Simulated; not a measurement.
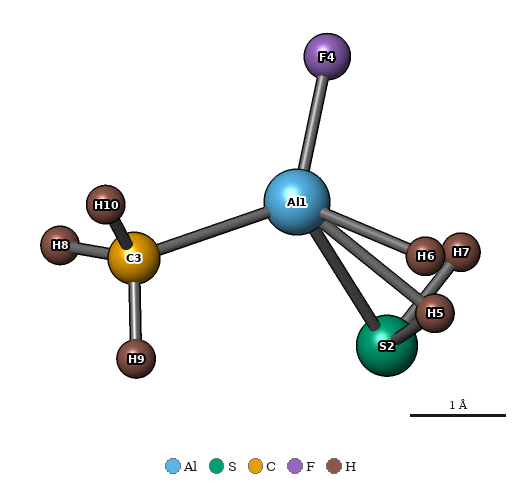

Fig. 1: The structure as given in the input (ball-and-stick view, seen at a tilt; atoms are numbered from 1 in the order of the input). Sticks mark near contacts.

**What a change does: single-point calculation on CH₆AlFS**

System: CH₆AlFS.
Method of run 1: RKS BLYP-D4/def2-TZVPP.

The geometry comes from this level: PBE0-D4/def2-TZVP. Text and figures count atoms from 1; the logs count them from 0 in places.

### The input, run 1
```yaml
crystal:
  periodic: [false, false, false]
  atoms:
    - {symbol: Al, position_ang: [0.046425, -0.036784, 0.540657]}
    - {symbol: S, position_ang: [1.733901, 1.159063, -0.694828]}
    - {symbol: C, position_ang: [-1.543089, -0.388500, -0.504855]}
    - {symbol: F, position_ang: [0.045098, 0.604316, 2.068734]}
    - {symbol: H, position_ang: [1.763629, -0.319849, -0.150534]}
    - {symbol: H, position_ang: [1.261144, -1.222140, 0.440052]}
    - {symbol: H, position_ang: [2.297551, 1.577206, 0.452581]}
    - {symbol: H, position_ang: [-2.125543, 0.526810, -0.643598]}
    - {symbol: H, position_ang: [-1.290462, -0.778507, -1.494680]}
    - {symbol: H, position_ang: [-2.188654, -1.121614, -0.013428]}
basis:
  gaussian: {orbitals: def2-TZVPP}
hamiltonian: {xc: {name: BLYP}, dispersion: d4}
```

Launched with:
```bash
dft run in.yaml --threads 4 --pin off --events-out ev --progress --plain --max-ram 9574MiB
```

Hardware: 4 threads of Arm Neoverse V2, 23 GiB of memory available, shared host.

### Output (run 1)
```
Functional definition: BLYP
  parameter beta = 0.0042
  parameter a = 0.04918
  parameter b = 0.132
  parameter c = 0.2533
  parameter d = 0.349
  exchange = b88_x(beta = beta)
  correlation = lyp_c(a = a, b = b, c = c, d = d)
1243 factors; their error is unknown
mean field evaluation 1: about -21273.9276 eV, gradient 8.1e1 eV
mean field evaluation 2: about -21239.9740 eV, gradient 1.4e2 eV
mean field evaluation 4: about -21286.9061 eV, gradient 1.5e1 eV
mean field evaluation 8: about -21287.3472 eV, gradient 2.9e-1 eV
mean field evaluation 16: about -21287.3297 eV, gradient 4.0e-4 eV
mean field -21287.32970274 eV, -782.2949375052 hartree, gradient 5.6e-5 eV, S^2 0.000000; 0 other end points of the search recorded, 0 dependent functions left out
reference -21287.33007359 eV, -782.2949511338 hartree; 25, 25 occupied and 205, 205 virtual orbitals, 1243 factors
Total energy: -21287.73253033 eV, -782.3097411462 hartree
```

The input of run 2 differs as follows (lines with − go, lines with + come):
```diff
-    - {symbol: Al, position_ang: [0.046425, -0.036784, 0.540657]}
-    - {symbol: S, position_ang: [1.733901, 1.159063, -0.694828]}
-    - {symbol: C, position_ang: [-1.543089, -0.388500, -0.504855]}
-    - {symbol: F, position_ang: [0.045098, 0.604316, 2.068734]}
-    - {symbol: H, position_ang: [1.763629, -0.319849, -0.150534]}
-    - {symbol: H, position_ang: [1.261144, -1.222140, 0.440052]}
-    - {symbol: H, position_ang: [2.297551, 1.577206, 0.452581]}
-    - {symbol: H, position_ang: [-2.125543, 0.526810, -0.643598]}
-    - {symbol: H, position_ang: [-1.290462, -0.778507, -1.494680]}
-    - {symbol: H, position_ang: [-2.188654, -1.121614, -0.013428]}
+    - {symbol: Al, position_ang: [0.066906, 0.509118, 0.339244]}
+    - {symbol: S, position_ang: [1.549555, 1.686943, -0.748885]}
+    - {symbol: C, position_ang: [-1.457096, -0.289789, -0.540867]}
+    - {symbol: F, position_ang: [0.206822, 0.498505, 1.987942]}
+    - {symbol: H, position_ang: [1.565173, -1.378287, 0.094563]}
+    - {symbol: H, position_ang: [1.157647, -1.667952, 0.657292]}
+    - {symbol: H, position_ang: [2.231222, 1.979395, 0.372619]}
+    - {symbol: H, position_ang: [-2.286333, 0.421726, -0.599536]}
+    - {symbol: H, position_ang: [-1.215311, -0.592205, -1.563123]}
+    - {symbol: H, position_ang: [-1.818585, -1.167455, 0.000852]}
```

Predict how the results change.

With the same method and basis, run 2 lies 24.2 kcal/mol lower.

### Output (run 2)
```
Functional definition: BLYP
  parameter beta = 0.0042
  parameter a = 0.04918
  parameter b = 0.132
  parameter c = 0.2533
  parameter d = 0.349
  exchange = b88_x(beta = beta)
  correlation = lyp_c(a = a, b = b, c = c, d = d)
1243 factors; their error is unknown
mean field evaluation 1: about -21274.7586 eV, gradient 8.2e1 eV
mean field evaluation 2: about -21246.5315 eV, gradient 1.4e2 eV
mean field evaluation 4: about -21288.0487 eV, gradient 1.3e1 eV
mean field evaluation 8: about -21288.4103 eV, gradient 2.5e-1 eV
mean field evaluation 16: about -21288.3940 eV, gradient 2.5e-4 eV
mean field -21288.39396229 eV, -782.3340483225 hartree, gradient 7.4e-5 eV, S^2 0.000000; 0 other end points of the search recorded, 0 dependent functions left out
reference -21288.39434253 eV, -782.3340622961 hartree; 25, 25 occupied and 205, 205 virtual orbitals, 1243 factors
Total energy: -21288.78324231 eV, -782.3483540995 hartree
```

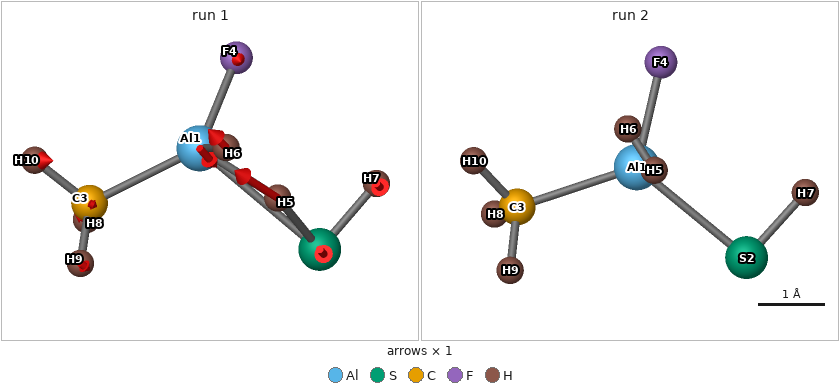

Fig. 2: The two input geometries at one scale (ball-and-stick view, seen at a tilt). The red arrows on the first give the shifts of the atoms after the best rigid fit, at true length. The largest move after the best rigid fit is that of H5, 1.10 Å. Largest moves by element: H 1.10 Å, Al 0.58 Å, S 0.57 Å, F 0.22 Å, C 0.14 Å. Among the contacts that change: S2–H5 1.576 → 3.179 Å, Al1–H6 1.700 → 2.456 Å, Al1–H5 1.873 → 2.422 Å, H5–H6 1.190 → 0.753 Å.

### The two runs side by side

```tsv
quantity	run 1	run 2
outcome	converged	converged
total energy (hartree)	−782.309741	−782.348354
basis functions	230	230
wall time (shared host)	1.4 s	1.4 s
```
